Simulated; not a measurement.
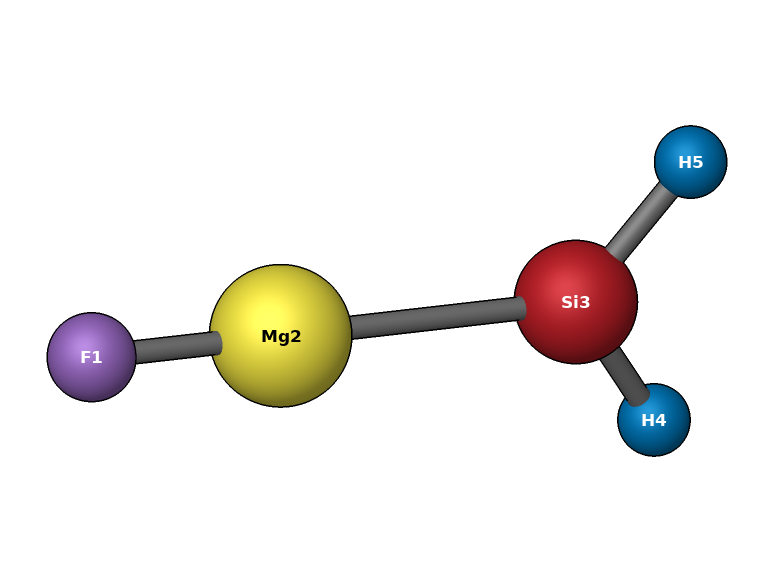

The questions are on Mulliken charges. Charge +1, singlet. The computed structure is the end point of a PBE0-D4/def2-TZVP optimisation. No frequency run is at hand to confirm it as a minimum. Level of theory: RKS PBE0-D4/def2-TZVP.

### Which atom carries the highest charge (most positive or least negative)?

Mg2 (1.07 e).

### And the lowest?

F1 (−0.52 e).

List the Mulliken charges.

```tsv
atom	value (e)
F1	−0.52
Mg2	1.07
Si3	0.21
H4	0.12
H5	0.12
```

Mulliken values depend strongly on the basis set and can even reverse the polarity of a bond.

Time and hardware: the PBE0-D4/def2-TZVP relaxation behind this (5 atoms in its input) took 13 s on 2 threads of Arm Neoverse V1. The host was shared, and the program was a development build.
